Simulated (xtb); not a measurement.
# Run report: CH6B2FN, frequency calculation (part 1 of 2)

System: CH6B2FN.
Method: GFN2-xTB (xtb 6.7.1).

The geometry was optimised with GFN2-xTB.

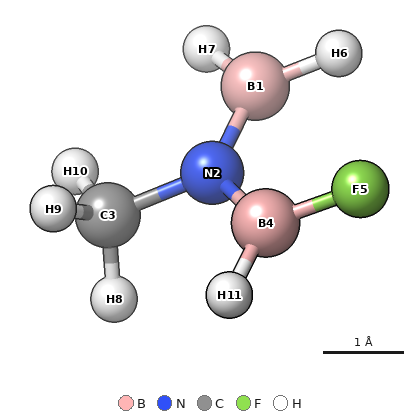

**Figure 1.** The structure (ball-and-stick view, seen at a tilt; atoms are numbered from 1 in the order of the input). Bond lengths as drawn: B–F 1.32 Å, B–H 1.17 Å, B–N 1.41 to 1.42 Å, C–H 1.09 Å and C–N 1.46 Å.

**Input (struc.tmol)**
```
$coord
     -0.161855042574      2.119743588515      1.908491105043  b
     -0.203750270757      0.189898578264      0.067274250037  n
      1.988804465340     -1.455807211889     -0.270325322128  c
     -2.307450084474     -0.267282863067     -1.531301770568  b
     -4.360297368178      1.144588216425     -1.336754466038  f
     -1.929750523945      3.413166634515      2.148675295483  h
      1.646442783341      2.381621834866      3.157127641890  h
      1.463290527343     -3.425053011839      0.039986604797  h
      2.729085777401     -1.281139826190     -2.186696585111  h
      3.466759267410     -0.944220555431      1.061931595733  h
     -2.331298428167     -1.875496486907     -3.058446143662  h
$end
```

**File xcontrol**
```
$hess
   step=0.01
$end
```

Run as:
```bash
xtb --hess --gfn2 --input xcontrol -- struc.tmol | tee struc.out
```

**Output**
```
* xtb version 6.7.1
   ID    Z sym.   atoms
    1    5 b      1, 4
    2    7 n      2
    3    6 c      3
    4    9 f      5
    5    1 h      6-11

           -------------------------------------------------
          |                Calculation Setup                |
           -------------------------------------------------

          program call               : xtb --hess --gfn2 --input xcontrol -- struc.tmol
          coordinate file            : struc.tmol
          omp threads                :                     1

           -------------------------------------------------
          |                 G F N 2 - x T B                 |
           -------------------------------------------------

      * Hamiltonian:
        H0-scaling (s, p, d)           1.850000    2.230000    2.230000
        zeta-weighting                 0.500000
      * Dispersion:
        s8                             2.700000
        a1                             0.520000
        a2                             5.000000
        s9                             5.000000
      * Repulsion:
        kExp                           1.500000    1.000000
        rExp                           1.000000
      * Coulomb:
        alpha                          2.000000
        third order                    shell-resolved
        anisotropic                    true
        a3                             3.000000
        a5                             4.000000
        cn-shift                       1.200000
        cn-exp                         4.000000
        max-rad                        5.000000

          ...................................................
          :                      SETUP                      :
          :.................................................:
          :  # basis functions                  26          :
          :  # atomic orbitals                  26          :
          :  # shells                           16          :
          :  # electrons                        28          :
          :  max. iterations                   250          :
          :  Hamiltonian                  GFN2-xTB          :
          :  restarted?                      false          :
          :  GBSA solvation                  false          :
          :  PC potential                    false          :
          :  electronic temp.          300.0000000     K    :
          :  accuracy                    1.0000000          :
          :  -> integral cutoff          0.2500000E+02      :
          :  -> integral neglect         0.1000000E-07      :
          :  -> SCF convergence          0.1000000E-05 Eh   :
          :  -> wf. convergence          0.1000000E-03 e    :
          :  Broyden damping             0.4000000          :
          :  net charge                          0          :
          :  unpaired electrons                  0          :
          ...................................................

 iter      E             dE          RMSdq      gap      omega  full diag
   1    -15.3852019 -0.153852E+02  0.895E+00    5.47       0.0  T
   2    -15.5580100 -0.172808E+00  0.581E+00    4.20       1.0  T
   3    -15.5672293 -0.921925E-02  0.238E+00    4.77       1.0  T
   4    -15.5728854 -0.565607E-02  0.808E-01    4.43       1.0  T
   5    -15.5765961 -0.371077E-02  0.325E-01    4.76       1.0  T
   6    -15.5771498 -0.553698E-03  0.750E-02    4.70       1.0  T
   7    -15.5771570 -0.721367E-05  0.286E-02    4.70       1.1  T
   8    -15.5771586 -0.160401E-05  0.134E-02    4.70       2.2  T
   9    -15.5771597 -0.107304E-05  0.278E-03    4.70      10.9  T
  10    -15.5771597 -0.238353E-07  0.130E-03    4.70      23.3  T
  11    -15.5771597 -0.455451E-08  0.311E-04    4.70      97.0  T
  12    -15.5771597 -0.388278E-09  0.805E-05    4.70     374.6  T

   *** convergence criteria satisfied after 12 iterations ***

         #    Occupation            Energy/Eh            Energy/eV
      -------------------------------------------------------------
         1        2.0000           -0.7962820             -21.6679
       ...           ...                  ...                  ...
         8        2.0000           -0.5023025             -13.6683
         9        2.0000           -0.4952269             -13.4758
        10        2.0000           -0.4738522             -12.8942
        11        2.0000           -0.4660140             -12.6809
        12        2.0000           -0.4310938             -11.7307
        13        2.0000           -0.4217802             -11.4772
        14        2.0000           -0.4169162             -11.3449 (HOMO)
        15                         -0.2441360              -6.6433 (LUMO)
        16                         -0.1677249              -4.5640
        17                          0.0381774               1.0389
        18                          0.1478737               4.0238
        19                          0.1801140               4.9012
       ...                                ...                  ...
        26                          0.4983921              13.5619
      -------------------------------------------------------------
                  HL-Gap            0.1727801 Eh            4.7016 eV
             Fermi-level           -0.3305261 Eh           -8.9941 eV

 SCC (total)                   0 d,  0 h,  0 min,  0.008 sec
 SCC setup                      ...        0 min,  0.000 sec (  1.400%)
 Dispersion                     ...        0 min,  0.000 sec (  0.799%)
 classical contributions        ...        0 min,  0.000 sec (  0.273%)
 integral evaluation            ...        0 min,  0.001 sec ( 13.401%)
 iterations                     ...        0 min,  0.004 sec ( 52.900%)
 molecular gradient             ...        0 min,  0.002 sec ( 29.550%)
 printout                       ...        0 min,  0.000 sec (  1.564%)

         :::::::::::::::::::::::::::::::::::::::::::::::::::::
         ::                     SUMMARY                     ::
         :::::::::::::::::::::::::::::::::::::::::::::::::::::
         :: total energy             -15.429488795291 Eh    ::
         :: gradient norm              0.000191820796 Eh/a0 ::
         :: HOMO-LUMO gap              4.701586765390 eV    ::
         ::.................................................::
         :: SCC energy               -15.577155504164 Eh    ::
         :: -> isotropic ES            0.059518500393 Eh    ::
         :: -> anisotropic ES          0.005807573204 Eh    ::
         :: -> anisotropic XC          0.002116621890 Eh    ::
         :: -> dispersion             -0.005131780268 Eh    ::
         :: repulsion energy           0.147666708873 Eh    ::
         :: add. restraining           0.000000000000 Eh    ::
         :: total charge               0.000000000000 e     ::
         :::::::::::::::::::::::::::::::::::::::::::::::::::::

           -------------------------------------------------
          |                Numerical Hessian                |
           -------------------------------------------------
step length          :   0.01000
SCC accuracy         :   0.30000
Hessian scale factor :   1.00000
frozen atoms in %    :   0.00000    0
RMS gradient         :   0.00019
estimated CPU  time      0.01 min

writing file <hessian>.

 projected vibrational frequencies (cm⁻¹)
eigval :       -0.00    -0.00    -0.00     0.00     0.00     0.00
eigval :       23.75   146.97   257.90   296.07   398.69   410.13
eigval :      506.95   767.01   855.11   869.65   924.70  1044.87
eigval :     1076.64  1108.33  1176.10  1198.16  1337.87  1364.03
eigval :     1416.24  1479.55  1487.28  2615.93  2627.69  2693.56
eigval :     2979.51  2993.45  3035.52
           -------------------------------------------------
          |                Property Printout                |
           -------------------------------------------------

    * Orbital Energies and Occupations

         #    Occupation            Energy/Eh            Energy/eV
      -------------------------------------------------------------
         1        2.0000           -0.7962816             -21.6679
         2        2.0000           -0.6410518             -17.4439
         3        2.0000           -0.5912472             -16.0887
         4        2.0000           -0.5505256             -14.9806
         5        2.0000           -0.5330281             -14.5044
         6        2.0000           -0.5237542             -14.2521
         7        2.0000           -0.5227139             -14.2238
         8        2.0000           -0.5023022             -13.6683
         9        2.0000           -0.4952264             -13.4758
        10        2.0000           -0.4738518             -12.8942
        11        2.0000           -0.4660134             -12.6809
        12        2.0000           -0.4310933             -11.7306
        13        2.0000           -0.4217800             -11.4772
        14        2.0000           -0.4169153             -11.3448 (HOMO)
        15                         -0.2441345              -6.6432 (LUMO)
        16                         -0.1677238              -4.5640
        17                          0.0381774               1.0389
        18                          0.1478738               4.0239
        19                          0.1801142               4.9012
        20                          0.1988463               5.4109
        21                          0.2152784               5.8580
        22                          0.3510965               9.5538
        23                          0.3852451              10.4831
        24                          0.4005409              10.8993
        25                          0.4717576              12.8372
        26                          0.4983931              13.5620
      -------------------------------------------------------------
                  HL-Gap            0.1727808 Eh            4.7016 eV
             Fermi-level           -0.3305249 Eh           -8.9940 eV

     #   Z          covCN         q      C6AA      α(0)
     1   5 b        2.737     0.246    17.709     7.047
     2   7 n        2.587    -0.198    25.308     7.471
     3   6 c        3.699    -0.053    21.699     6.662
     4   5 b        2.523     0.393    17.096     7.161
     5   9 f        0.722    -0.274    12.036     4.097
     6   1 h        0.940    -0.083     4.984     3.490
     7   1 h        0.939    -0.103     5.653     3.717
     8   1 h        0.924     0.049     2.332     2.388
     9   1 h        0.924     0.049     2.331     2.388
    10   1 h        0.925     0.062     2.173     2.305
    11   1 h        0.938    -0.089     5.180     3.558

 Mol. C6AA /au·bohr⁶  :       1071.166310
 Mol. C8AA /au·bohr⁸  :      23871.249248
 Mol. α(0) /au        :         50.284645
```

Time and hardware: the xtb run behind this (11 atoms in its input) took 0.49 s on one thread of Intel Xeon at 2.7 GHz. The host was shared, so the time is rough.
